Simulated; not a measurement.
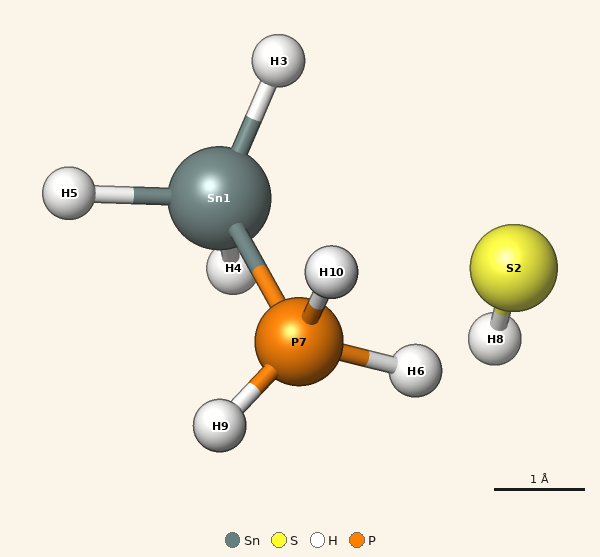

*The structure as given in the input (ball-and-stick view, seen at a tilt; atoms are numbered from 1 in the order of the input). Sticks mark near contacts.*

Bond lengths as drawn: H–P 1.40 to 1.49 Å, H–S 1.34 Å, H–Sn 1.69 to 1.73 Å and P–Sn 2.59 Å.

**Molecular dynamics of SnPH7S (part 1 of 5)**

SnPH7S, computed with RHF/def2-SVP.

It belongs to a series of runs on one base structure; here: dynamics from the highest image of the converged band. Figures and captions count atoms from 1; the log counts them from 0 in places.

Input file
```yaml
crystal:
  periodic: [false, false, false]
  atoms:
    - { symbol: Sn, position_ang: [-1.430376, 0.124675, 0.072983] }
    - { symbol: S, position_ang: [1.136725, -1.802539, 1.120946] }
    - { symbol: H, position_ang: [-1.933631, -1.368441, -0.531582] }
    - { symbol: H, position_ang: [-1.408571, 0.425053, 1.735216] }
    - { symbol: H, position_ang: [-2.369153, 1.362595, -0.680443] }
    - { symbol: H, position_ang: [1.693664, -0.137765, 0.141435] }
    - { symbol: P, position_ang: [0.9221, 0.658858, -0.860931] }
    - { symbol: H, position_ang: [1.105104, -1.19446, 2.313717] }
    - { symbol: H, position_ang: [1.207719, 1.97955, -1.252104] }
    - { symbol: H, position_ang: [1.07642, -0.047524, -2.059135] }
basis:
  gaussian: { orbitals: def2-SVP }
hamiltonian:
  xc: hf
md:
  timestep: 0.5
  n_steps: 200
  ensemble: nve
  temperature: 100.0
  initial_velocities: maxwell_boltzmann
  seed: 5414
```

Machine: 2 threads of Intel Xeon @ 2.50GHz (Skylake/Cascade Lake), 16 GiB of memory available, shared host.

Launched with:
```bash
dft run input.yaml --threads 2 --pin off --max-ram 3072MiB --backend cpu --events-out ev --progress --plain --runs-dir out
```

The program's output
```
Engine: dft, x86_64-unknown-linux-gnu
Functional definition: HF
  exchange = exact_x
  correlation = 0
1105 factors; integrals over basis functions are off by at most 3.5e-4 eV
mean field evaluation 1: about -25994.3747 eV, gradient 2.2e1 eV
mean field evaluation 2: about -25994.3792 eV, gradient 2.2e1 eV
mean field evaluation 4: about -25996.4996 eV, gradient 2.2e0 eV
mean field evaluation 8: about -25996.5265 eV, gradient 6.0e-5 eV
mean field -25996.52646966 eV, -955.3547266816 hartree, gradient 8.5e-6 eV, S^2 0.000000; 0 other end points of the search recorded, 0 dependent functions left out
the calculation of the forces begins
reference -25996.52646966 eV, -955.3547266816 hartree; 30, 30 occupied and 67, 67 virtual orbitals, 1105 factors
md step     0: t =     0.00 fs  T =   100.0 K  F+E_penalty+E_count = -25996.52646966 eV  E_kin = 0.103408 eV  conserved = -25996.42306166 eV  (28 SCF iters)
these checks for a lower state are left out or cut short: starts, cluster_reference, orbital_swaps, neighbouring_geometries, increment
1105 factors; integrals over basis functions are off by at most 3.5e-4 eV
mean field evaluation 16: about -25996.5260 eV, gradient 4.7e-5 eV
mean field -25996.52596674 eV, -955.3547081996 hartree, gradient 4.7e-5 eV, S^2 0.000000; 0 other end points of the search recorded, 0 dependent functions left out
the calculation of the forces begins
reference -25996.52596674 eV, -955.3547081996 hartree; 30, 30 occupied and 67, 67 virtual orbitals, 1105 factors
md step     1: t =     0.50 fs  T =    99.5 K  F+E_penalty+E_count = -25996.52596674 eV  E_kin = 0.102909 eV  conserved = -25996.42305756 eV  (25 SCF iters)
[... from here on the SCF iterations and repeated set-up lines of each step are left out, up to the last step ...]
md step     2: t =     1.00 fs  T =    98.0 K  F+E_penalty+E_count = -25996.52440864 eV  E_kin = 0.101362 eV  conserved = -25996.42304639 eV  (25 SCF iters)
md step     3: t =     1.50 fs  T =    95.7 K  F+E_penalty+E_count = -25996.52197369 eV  E_kin = 0.098944 eV  conserved = -25996.42302993 eV  (24 SCF iters)
md step     4: t =     2.00 fs  T =    92.8 K  F+E_penalty+E_count = -25996.51892831 eV  E_kin = 0.095919 eV  conserved = -25996.42300976 eV  (24 SCF iters)
md step     5: t =     2.50 fs  T =    89.6 K  F+E_penalty+E_count = -25996.51559196 eV  E_kin = 0.092603 eV  conserved = -25996.42298893 eV  (24 SCF iters)
md step     6: t =     3.00 fs  T =    86.4 K  F+E_penalty+E_count = -25996.51229471 eV  E_kin = 0.089325 eV  conserved = -25996.42296971 eV  (24 SCF iters)
md step     7: t =     3.50 fs  T =    83.5 K  F+E_penalty+E_count = -25996.50934147 eV  E_kin = 0.086388 eV  conserved = -25996.42295362 eV  (25 SCF iters)
md step     8: t =     4.00 fs  T =    81.3 K  F+E_penalty+E_count = -25996.50698715 eV  E_kin = 0.084046 eV  conserved = -25996.42294127 eV  (23 SCF iters)
md step     9: t =     4.50 fs  T =    79.8 K  F+E_penalty+E_count = -25996.50542683 eV  E_kin = 0.082495 eV  conserved = -25996.42293225 eV  (24 SCF iters)
md step    10: t =     5.00 fs  T =    79.2 K  F+E_penalty+E_count = -25996.50480200 eV  E_kin = 0.081877 eV  conserved = -25996.42292525 eV  (24 SCF iters)
md step    11: t =     5.50 fs  T =    79.6 K  F+E_penalty+E_count = -25996.50522061 eV  E_kin = 0.082303 eV  conserved = -25996.42291809 eV  (23 SCF iters)
md step    12: t =     6.00 fs  T =    81.1 K  F+E_penalty+E_count = -25996.50678891 eV  E_kin = 0.083880 eV  conserved = -25996.42290880 eV  (23 SCF iters)
md step    13: t =     6.50 fs  T =    83.9 K  F+E_penalty+E_count = -25996.50964818 eV  E_kin = 0.086754 eV  conserved = -25996.42289439 eV  (23 SCF iters)
md step    14: t =     7.00 fs  T =    88.1 K  F+E_penalty+E_count = -25996.51401888 eV  E_kin = 0.091147 eV  conserved = -25996.42287173 eV  (24 SCF iters)
md step    15: t =     7.50 fs  T =    94.2 K  F+E_penalty+E_count = -25996.52024866 eV  E_kin = 0.097411 eV  conserved = -25996.42283776 eV  (23 SCF iters)
md step    16: t =     8.00 fs  T =   102.6 K  F+E_penalty+E_count = -25996.52886520 eV  E_kin = 0.106077 eV  conserved = -25996.42278852 eV  (23 SCF iters)
md step    17: t =     8.50 fs  T =   114.0 K  F+E_penalty+E_count = -25996.54063853 eV  E_kin = 0.117920 eV  conserved = -25996.42271901 eV  (23 SCF iters)
md step    18: t =     9.00 fs  T =   129.6 K  F+E_penalty+E_count = -25996.55665562 eV  E_kin = 0.134032 eV  conserved = -25996.42262410 eV  (23 SCF iters)
md step    19: t =     9.50 fs  T =   150.8 K  F+E_penalty+E_count = -25996.57840692 eV  E_kin = 0.155909 eV  conserved = -25996.42249789 eV  (24 SCF iters)
md step    20: t =    10.00 fs  T =   179.4 K  F+E_penalty+E_count = -25996.60788419 eV  E_kin = 0.185549 eV  conserved = -25996.42233519 eV  (22 SCF iters)
md step    21: t =    10.50 fs  T =   218.1 K  F+E_penalty+E_count = -25996.64767305 eV  E_kin = 0.225539 eV  conserved = -25996.42213437 eV  (23 SCF iters)
md step    22: t =    11.00 fs  T =   269.9 K  F+E_penalty+E_count = -25996.70099867 eV  E_kin = 0.279094 eV  conserved = -25996.42190487 eV  (23 SCF iters)
md step    23: t =    11.50 fs  T =   338.4 K  F+E_penalty+E_count = -25996.77162221 eV  E_kin = 0.349941 eV  conserved = -25996.42168076 eV  (27 SCF iters)
md step    24: t =    12.00 fs  T =   427.3 K  F+E_penalty+E_count = -25996.86338641 eV  E_kin = 0.441838 eV  conserved = -25996.42154830 eV  (23 SCF iters)
md step    25: t =    12.50 fs  T =   539.0 K  F+E_penalty+E_count = -25996.97903306 eV  E_kin = 0.557349 eV  conserved = -25996.42168417 eV  (23 SCF iters)
md step    26: t =    13.00 fs  T =   672.4 K  F+E_penalty+E_count = -25997.11774369 eV  E_kin = 0.695343 eV  conserved = -25996.42240060 eV  (21 SCF iters)
md step    27: t =    13.50 fs  T =   818.8 K  F+E_penalty+E_count = -25997.27083861 eV  E_kin = 0.846692 eV  conserved = -25996.42414683 eV  (21 SCF iters)
md step    28: t =    14.00 fs  T =   955.9 K  F+E_penalty+E_count = -25997.41579568 eV  E_kin = 0.988440 eV  conserved = -25996.42735572 eV  (21 SCF iters)
md step    29: t =    14.50 fs  T =  1043.7 K  F+E_penalty+E_count = -25997.51121486 eV  E_kin = 1.079282 eV  conserved = -25996.43193244 eV  (21 SCF iters)
md step    30: t =    15.00 fs  T =  1029.3 K  F+E_penalty+E_count = -25997.50066288 eV  E_kin = 1.064417 eV  conserved = -25996.43624539 eV  (21 SCF iters)
md step    31: t =    15.50 fs  T =   873.6 K  F+E_penalty+E_count = -25997.33965108 eV  E_kin = 0.903354 eV  conserved = -25996.43629703 eV  (21 SCF iters)
md step    32: t =    16.00 fs  T =   604.9 K  F+E_penalty+E_count = -25997.05353208 eV  E_kin = 0.625530 eV  conserved = -25996.42800247 eV  (22 SCF iters)
md step    33: t =    16.50 fs  T =   359.0 K  F+E_penalty+E_count = -25996.78613660 eV  E_kin = 0.371256 eV  conserved = -25996.41488101 eV  (22 SCF iters)
md step    34: t =    17.00 fs  T =   314.6 K  F+E_penalty+E_count = -25996.73552511 eV  E_kin = 0.325305 eV  conserved = -25996.41022021 eV  (23 SCF iters)
md step    35: t =    17.50 fs  T =   530.9 K  F+E_penalty+E_count = -25996.96883401 eV  E_kin = 0.548984 eV  conserved = -25996.41984960 eV  (23 SCF iters)
md step    36: t =    18.00 fs  T =   882.9 K  F+E_penalty+E_count = -25997.34558207 eV  E_kin = 0.913000 eV  conserved = -25996.43258183 eV  (22 SCF iters)
md step    37: t =    18.50 fs  T =  1188.5 K  F+E_penalty+E_count = -25997.66694158 eV  E_kin = 1.229046 eV  conserved = -25996.43789582 eV  (22 SCF iters)
md step    38: t =    19.00 fs  T =  1348.1 K  F+E_penalty+E_count = -25997.83014151 eV  E_kin = 1.394007 eV  conserved = -25996.43613446 eV  (22 SCF iters)
md step    39: t =    19.50 fs  T =  1360.6 K  F+E_penalty+E_count = -25997.83874955 eV  E_kin = 1.406936 eV  conserved = -25996.43181371 eV  (22 SCF iters)
md step    40: t =    20.00 fs  T =  1272.0 K  F+E_penalty+E_count = -25997.74319873 eV  E_kin = 1.315336 eV  conserved = -25996.42786281 eV  (22 SCF iters)
md step    41: t =    20.50 fs  T =  1132.1 K  F+E_penalty+E_count = -25997.59583853 eV  E_kin = 1.170708 eV  conserved = -25996.42513035 eV  (22 SCF iters)
md step    42: t =    21.00 fs  T =   978.2 K  F+E_penalty+E_count = -25997.43498216 eV  E_kin = 1.011502 eV  conserved = -25996.42347970 eV  (22 SCF iters)
md step    43: t =    21.50 fs  T =   833.7 K  F+E_penalty+E_count = -25997.28465610 eV  E_kin = 0.862112 eV  conserved = -25996.42254443 eV  (24 SCF iters)
md step    44: t =    22.00 fs  T =   712.6 K  F+E_penalty+E_count = -25997.15891423 eV  E_kin = 0.736902 eV  conserved = -25996.42201252 eV  (24 SCF iters)
md step    45: t =    22.50 fs  T =   623.1 K  F+E_penalty+E_count = -25997.06599259 eV  E_kin = 0.644310 eV  conserved = -25996.42168233 eV  (23 SCF iters)
md step    46: t =    23.00 fs  T =   570.2 K  F+E_penalty+E_count = -25997.01112333 eV  E_kin = 0.589676 eV  conserved = -25996.42144713 eV  (24 SCF iters)
md step    47: t =    23.50 fs  T =   557.8 K  F+E_penalty+E_count = -25996.99807564 eV  E_kin = 0.576808 eV  conserved = -25996.42126747 eV  (24 SCF iters)
md step    48: t =    24.00 fs  T =   588.5 K  F+E_penalty+E_count = -25997.02973736 eV  E_kin = 0.608583 eV  conserved = -25996.42115453 eV  (29 SCF iters)
md step    49: t =    24.50 fs  T =   664.1 K  F+E_penalty+E_count = -25997.10794991 eV  E_kin = 0.686783 eV  conserved = -25996.42116728 eV  (23 SCF iters)
md step    50: t =    25.00 fs  T =   784.5 K  F+E_penalty+E_count = -25997.23264009 eV  E_kin = 0.811222 eV  conserved = -25996.42141853 eV  (22 SCF iters)
md step    51: t =    25.50 fs  T =   945.8 K  F+E_penalty+E_count = -25997.40015470 eV  E_kin = 0.978062 eV  conserved = -25996.42209224 eV  (22 SCF iters)
md step    52: t =    26.00 fs  T =  1138.4 K  F+E_penalty+E_count = -25997.60060639 eV  E_kin = 1.177151 eV  conserved = -25996.42345495 eV  (23 SCF iters)
md step    53: t =    26.50 fs  T =  1342.5 K  F+E_penalty+E_count = -25997.81413715 eV  E_kin = 1.388295 eV  conserved = -25996.42584231 eV  (23 SCF iters)
md step    54: t =    27.00 fs  T =  1525.1 K  F+E_penalty+E_count = -25998.00655576 eV  E_kin = 1.577025 eV  conserved = -25996.42953099 eV  (23 SCF iters)
md step    55: t =    27.50 fs  T =  1636.6 K  F+E_penalty+E_count = -25998.12670366 eV  E_kin = 1.692400 eV  conserved = -25996.43430376 eV  (22 SCF iters)
md step    56: t =    28.00 fs  T =  1618.9 K  F+E_penalty+E_count = -25998.11252877 eV  E_kin = 1.674054 eV  conserved = -25996.43847460 eV  (22 SCF iters)
md step    57: t =    28.50 fs  T =  1432.8 K  F+E_penalty+E_count = -25997.91954280 eV  E_kin = 1.481587 eV  conserved = -25996.43795534 eV  (22 SCF iters)
md step    58: t =    29.00 fs  T =  1113.9 K  F+E_penalty+E_count = -25997.58035598 eV  E_kin = 1.151849 eV  conserved = -25996.42850719 eV  (22 SCF iters)
md step    59: t =    29.50 fs  T =   812.8 K  F+E_penalty+E_count = -25997.25452002 eV  E_kin = 0.840483 eV  conserved = -25996.41403661 eV  (22 SCF iters)
md step    60: t =    30.00 fs  T =   724.0 K  F+E_penalty+E_count = -25997.15769314 eV  E_kin = 0.748642 eV  conserved = -25996.40905102 eV  (22 SCF iters)
md step    61: t =    30.50 fs  T =   910.4 K  F+E_penalty+E_count = -25997.36108822 eV  E_kin = 0.941462 eV  conserved = -25996.41962578 eV  (22 SCF iters)
md step    62: t =    31.00 fs  T =  1236.7 K  F+E_penalty+E_count = -25997.71217504 eV  E_kin = 1.278896 eV  conserved = -25996.43327921 eV  (22 SCF iters)
md step    63: t =    31.50 fs  T =  1509.5 K  F+E_penalty+E_count = -25997.99973736 eV  E_kin = 1.560929 eV  conserved = -25996.43880863 eV  (22 SCF iters)
md step    64: t =    32.00 fs  T =  1625.5 K  F+E_penalty+E_count = -25998.11775298 eV  E_kin = 1.680913 eV  conserved = -25996.43684032 eV  (22 SCF iters)
md step    65: t =    32.50 fs  T =  1586.6 K  F+E_penalty+E_count = -25998.07281926 eV  E_kin = 1.640624 eV  conserved = -25996.43219491 eV  (22 SCF iters)
md step    66: t =    33.00 fs  T =  1443.4 K  F+E_penalty+E_count = -25997.92048499 eV  E_kin = 1.492584 eV  conserved = -25996.42790132 eV  (23 SCF iters)
md step    67: t =    33.50 fs  T =  1251.1 K  F+E_penalty+E_count = -25997.71857526 eV  E_kin = 1.293726 eV  conserved = -25996.42484963 eV  (23 SCF iters)
md step    68: t =    34.00 fs  T =  1051.7 K  F+E_penalty+E_count = -25997.51046919 eV  E_kin = 1.087522 eV  conserved = -25996.42294672 eV  (24 SCF iters)
md step    69: t =    34.50 fs  T =   872.6 K  F+E_penalty+E_count = -25997.32418275 eV  E_kin = 0.902325 eV  conserved = -25996.42185731 eV  (24 SCF iters)
md step    70: t =    35.00 fs  T =   730.1 K  F+E_penalty+E_count = -25997.17622731 eV  E_kin = 0.754951 eV  conserved = -25996.42127644 eV  (33 SCF iters)
md step    71: t =    35.50 fs  T =   633.1 K  F+E_penalty+E_count = -25997.07565215 eV  E_kin = 0.654661 eV  conserved = -25996.42099159 eV  (32 SCF iters)
md step    72: t =    36.00 fs  T =   586.2 K  F+E_penalty+E_count = -25997.02701489 eV  E_kin = 0.606139 eV  conserved = -25996.42087602 eV  (32 SCF iters)
md step    73: t =    36.50 fs  T =   591.2 K  F+E_penalty+E_count = -25997.03220649 eV  E_kin = 0.611337 eV  conserved = -25996.42086927 eV  (34 SCF iters)
md step    74: t =    37.00 fs  T =   648.3 K  F+E_penalty+E_count = -25997.09133017 eV  E_kin = 0.670365 eV  conserved = -25996.42096533 eV  (33 SCF iters)
md step    75: t =    37.50 fs  T =   755.8 K  F+E_penalty+E_count = -25997.20278903 eV  E_kin = 0.781578 eV  conserved = -25996.42121090 eV  (33 SCF iters)
md step    76: t =    38.00 fs  T =   909.9 K  F+E_penalty+E_count = -25997.36260548 eV  E_kin = 0.940891 eV  conserved = -25996.42171403 eV  (32 SCF iters)
md step    77: t =    38.50 fs  T =  1102.6 K  F+E_penalty+E_count = -25997.56285691 eV  E_kin = 1.140194 eV  conserved = -25996.42266256 eV  (24 SCF iters)
md step    78: t =    39.00 fs  T =  1319.7 K  F+E_penalty+E_count = -25997.78902871 eV  E_kin = 1.364692 eV  conserved = -25996.42433650 eV  (24 SCF iters)
md step    79: t =    39.50 fs  T =  1536.8 K  F+E_penalty+E_count = -25998.01624170 eV  E_kin = 1.589169 eV  conserved = -25996.42707226 eV  (23 SCF iters)
md step    80: t =    40.00 fs  T =  1715.6 K  F+E_penalty+E_count = -25998.20516280 eV  E_kin = 1.774095 eV  conserved = -25996.43106760 eV  (22 SCF iters)
md step    81: t =    40.50 fs  T =  1803.7 K  F+E_penalty+E_count = -25998.30100620 eV  E_kin = 1.865215 eV  conserved = -25996.43579158 eV  (22 SCF iters)
md step    82: t =    41.00 fs  T =  1746.3 K  F+E_penalty+E_count = -25998.24468618 eV  E_kin = 1.805803 eV  conserved = -25996.43888306 eV  (22 SCF iters)
md step    83: t =    41.50 fs  T =  1523.0 K  F+E_penalty+E_count = -25998.01061319 eV  E_kin = 1.574855 eV  conserved = -25996.43575831 eV  (22 SCF iters)
md step    84: t =    42.00 fs  T =  1205.4 K  F+E_penalty+E_count = -25997.67021108 eV  E_kin = 1.246432 eV  conserved = -25996.42377860 eV  (22 SCF iters)
md step    85: t =    42.50 fs  T =   971.3 K  F+E_penalty+E_count = -25997.41525751 eV  E_kin = 1.004426 eV  conserved = -25996.41083179 eV  (22 SCF iters)
md step    86: t =    43.00 fs  T =   990.2 K  F+E_penalty+E_count = -25997.43516777 eV  E_kin = 1.023963 eV  conserved = -25996.41120521 eV  (22 SCF iters)
md step    87: t =    43.50 fs  T =  1257.4 K  F+E_penalty+E_count = -25997.72463772 eV  E_kin = 1.300226 eV  conserved = -25996.42441156 eV  (35 SCF iters)
md step    88: t =    44.00 fs  T =  1599.4 K  F+E_penalty+E_count = -25998.08991993 eV  E_kin = 1.653897 eV  conserved = -25996.43602266 eV  (35 SCF iters)
md step    89: t =    44.50 fs  T =  1842.2 K  F+E_penalty+E_count = -25998.34372687 eV  E_kin = 1.904977 eV  conserved = -25996.43874989 eV  (34 SCF iters)
md step    90: t =    45.00 fs  T =  1919.4 K  F+E_penalty+E_count = -25998.42034924 eV  E_kin = 1.984838 eV  conserved = -25996.43551143 eV  (36 SCF iters)
md step    91: t =    45.50 fs  T =  1853.9 K  F+E_penalty+E_count = -25998.34790414 eV  E_kin = 1.917085 eV  conserved = -25996.43081881 eV  (35 SCF iters)
md step    92: t =    46.00 fs  T =  1700.5 K  F+E_penalty+E_count = -25998.18533791 eV  E_kin = 1.758420 eV  conserved = -25996.42691777 eV  (35 SCF iters)
md step    93: t =    46.50 fs  T =  1510.4 K  F+E_penalty+E_count = -25997.98617802 eV  E_kin = 1.561894 eV  conserved = -25996.42428391 eV  (36 SCF iters)
md step    94: t =    47.00 fs  T =  1320.6 K  F+E_penalty+E_count = -25997.78828196 eV  E_kin = 1.365581 eV  conserved = -25996.42270071 eV  (29 SCF iters)
md step    95: t =    47.50 fs  T =  1154.0 K  F+E_penalty+E_count = -25997.61518722 eV  E_kin = 1.193363 eV  conserved = -25996.42182447 eV  (29 SCF iters)
md step    96: t =    48.00 fs  T =  1024.0 K  F+E_penalty+E_count = -25997.48031410 eV  E_kin = 1.058939 eV  conserved = -25996.42137522 eV  (29 SCF iters)
md step    97: t =    48.50 fs  T =   937.6 K  F+E_penalty+E_count = -25997.39075610 eV  E_kin = 0.969590 eV  conserved = -25996.42116627 eV  (34 SCF iters)
md step    98: t =    49.00 fs  T =   898.2 K  F+E_penalty+E_count = -25997.34991458 eV  E_kin = 0.928822 eV  conserved = -25996.42109248 eV  (28 SCF iters)
md step    99: t =    49.50 fs  T =   907.0 K  F+E_penalty+E_count = -25997.35902346 eV  E_kin = 0.937912 eV  conserved = -25996.42111193 eV  (29 SCF iters)
md step   100: t =    50.00 fs  T =   963.7 K  F+E_penalty+E_count = -25997.41775907 eV  E_kin = 0.996521 eV  conserved = -25996.42123853 eV  (27 SCF iters)
md step   101: t =    50.50 fs  T =  1066.2 K  F+E_penalty+E_count = -25997.52403856 eV  E_kin = 1.102494 eV  conserved = -25996.42154441 eV  (27 SCF iters)
md step   102: t =    51.00 fs  T =  1209.6 K  F+E_penalty+E_count = -25997.67297278 eV  E_kin = 1.250800 eV  conserved = -25996.42217230 eV  (29 SCF iters)
md step   103: t =    51.50 fs  T =  1384.3 K  F+E_penalty+E_count = -25997.85481529 eV  E_kin = 1.431459 eV  conserved = -25996.42335620 eV  (29 SCF iters)
md step   104: t =    52.00 fs  T =  1572.7 K  F+E_penalty+E_count = -25998.05172322 eV  E_kin = 1.626304 eV  conserved = -25996.42541950 eV  (35 SCF iters)
md step   105: t =    52.50 fs  T =  1745.4 K  F+E_penalty+E_count = -25998.23352992 eV  E_kin = 1.804839 eV  conserved = -25996.42869120 eV  (35 SCF iters)
md step   106: t =    53.00 fs  T =  1857.7 K  F+E_penalty+E_count = -25998.35418310 eV  E_kin = 1.921013 eV  conserved = -25996.43316988 eV  (35 SCF iters)
md step   107: t =    53.50 fs  T =  1853.6 K  F+E_penalty+E_count = -25998.35441156 eV  E_kin = 1.916740 eV  conserved = -25996.43767160 eV  (35 SCF iters)
md step   108: t =    54.00 fs  T =  1686.8 K  F+E_penalty+E_count = -25998.18298456 eV  E_kin = 1.744279 eV  conserved = -25996.43870576 eV  (35 SCF iters)
md step   109: t =    54.50 fs  T =  1371.1 K  F+E_penalty+E_count = -25997.84937049 eV  E_kin = 1.417866 eV  conserved = -25996.43150451 eV  (34 SCF iters)
md step   110: t =    55.00 fs  T =  1032.1 K  F+E_penalty+E_count = -25997.48437544 eV  E_kin = 1.067251 eV  conserved = -25996.41712420 eV  (34 SCF iters)
```

Cost: the run behind this (10 atoms in its input) took 6.1 min of wall time on 2 threads of Intel Xeon Platinum 8259CL (Skylake/Cascade Lake). The machine was shared, so the time is rough. The program was a development build.
